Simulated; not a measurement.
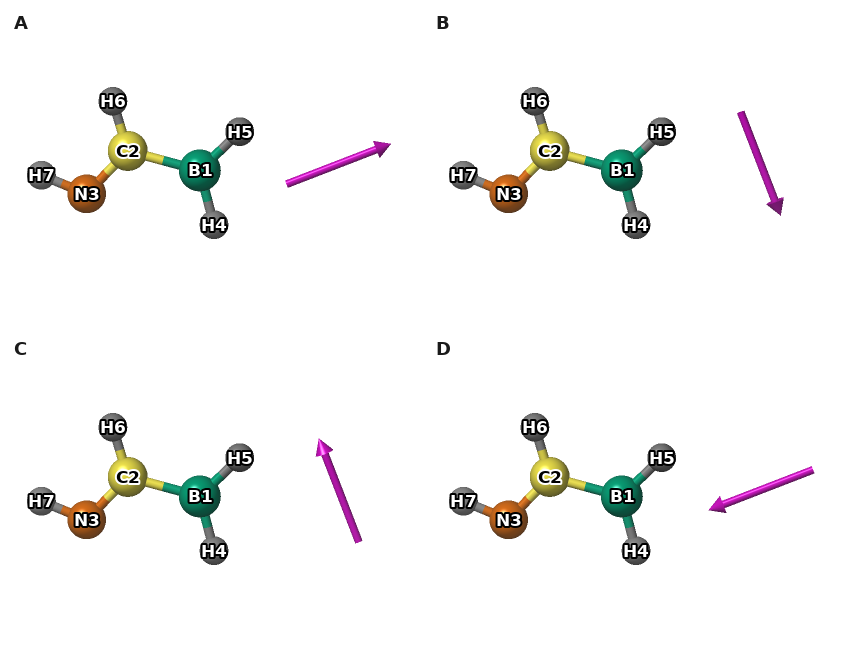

The same molecule four times, each with an arrow. Computed geometry: PBE0-D4/def2-TZVP optimisation. No frequency run is at hand to confirm it as a minimum. Properties computed with RKS PBE0-D4/def2-TZVP.

### Which arrow points along the dipole moment, from the negative to the positive end?

C. The dipole moment is 1.95 D; it points from the side of H4 to the side of H6 (the outermost atoms at the two ends).

Timing: the PBE0-D4/def2-TZVP relaxation behind this (7 atoms in its input) took 8.5 s (wall time) on 2 threads of Arm Neoverse V2. The host was shared, so the time is rough. The program was a development build.
